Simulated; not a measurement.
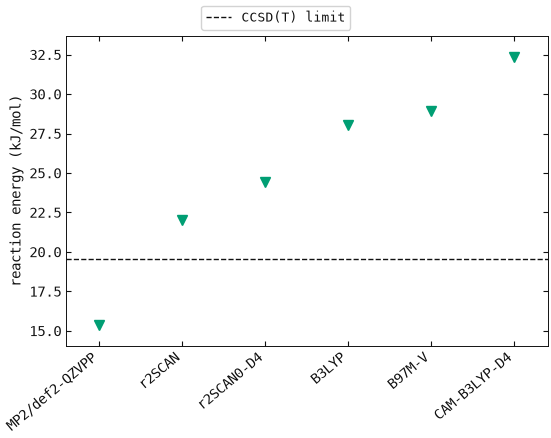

Electronic reaction energy of SiNH₃OClF (N[Si](O)(F)Cl) + H₂Te ([TeH2]) → SiH₂TeOClF (O[Si](F)(Cl)[TeH]) + NH₃ (N) (SMILES in brackets) at several levels (functionals in def2-TZVPP unless a basis is named), isolated molecules at PBE0-D4 triple-zeta geometries, minima by their frequencies, no zero-point or thermal terms. The line is frozen-core CCSD(T) at the basis limit (MP2 extrapolated from triple and quadruple zeta, plus CCSD(T) less MP2 in a smaller set). No dispersion term is added to r2SCAN and B3LYP. The distance of MP2/def2-QZVPP to the limit includes basis error. Core potentials past Kr. The limit lies 8.7 kJ/mol from CCSD(T)/def2-TZVPP, so the line itself is uncertain by a part of that.

**Which level comes closest to the line (CCSD(T) limit), and which misses most?**

Closest r2SCAN (22.0 kJ/mol), against 19.6 kJ/mol; farthest CAM-B3LYP-D4 (32.3 kJ/mol).

**What range do the values span, the line included?**

From 15.4 kJ/mol (MP2/def2-QZVPP) to 32.3 kJ/mol (CAM-B3LYP-D4).

Note: outer-core shells are correlated without core-valence functions, which makes the correlated values less sure; spin-orbit coupling is left out, and with Te it can shift these values.
